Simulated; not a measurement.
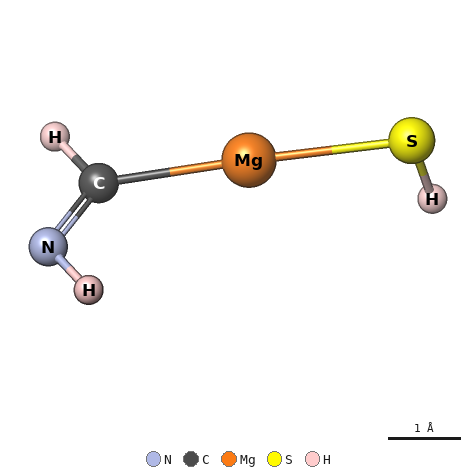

Figure made from data computed with an electronic-structure code.

A ball-and-stick model of a molecule.

> What is the molecular formula?

CH₃MgNS, 7 atoms: 1 carbon, 3 hydrogen, 1 magnesium, 1 nitrogen and 1 sulfur.

> Give a SMILES string for it.

[H]/N=[CH]\[Mg][SH]

> How many atoms are distinct by symmetry?

7: 1 N, 1 C, 1 Mg, 1 S, 1 H, 1 H, 1 H.

> Give the symmetry (Schoenflies symbol).

C1.

> Name functional groups in it.

Among them: imine.

The PBE0-D4/def2-TZVP relaxation behind this (7 atoms in its input) needed 1.7 min of wall time on 2 threads of Intel Xeon Platinum 8375C. The host was shared, so the time is rough. The program was a development build.
